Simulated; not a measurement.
The rutherfordium ion Rf²⁺ in the configuration [Xe] 4f14 5d10 5f14 6p6 6f2 7s2 (6f5/2: 2). Computed with the in-house radial solver: Dirac Kohn-Sham, LDA (Slater exchange, Perdew-Wang correlation), spin-unpolarised, spherical densities, finite nucleus.

```
Z 104
configuration [Xe] 4f14 5d10 5f14 6p6 7s2 6f2 6s0 6d0
relativity Dirac
functional lda,pw
spin unpolarised
j_filling energy
nucleus finite rms 5.9532 fm
c 137.035999084
```

Wanted: the number of electrons inside radius r (solid) and the radial density 4πr²ρ (dashed).

The count levels off at 102 electrons. Half of them lie within 0.315 bohr, 90 % within 1.23 bohr and 99 % within 4.10 bohr. The radial density has minima at 0.0151, 0.0614, 0.172 and 0.480 bohr, where the count stands at 2.2, 10.7, 30.3 and 63.4; these part the shells that the density resolves.

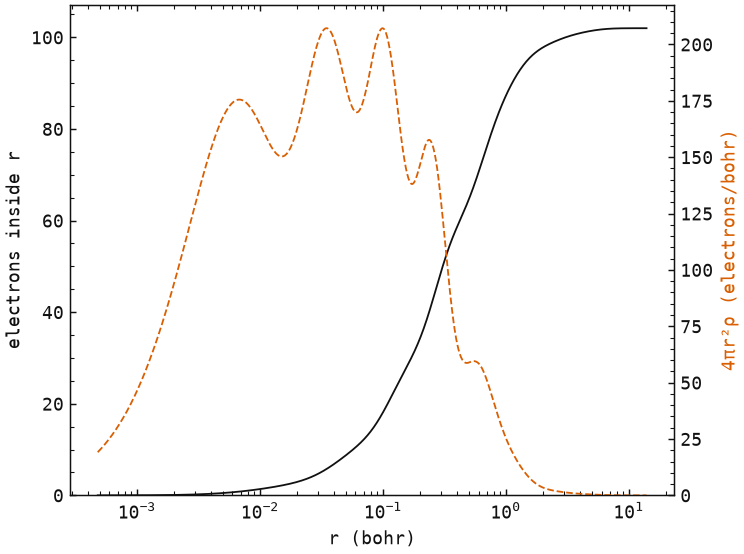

Cost: the run behind this took 0.22 s of wall time on one thread (processor not recorded).
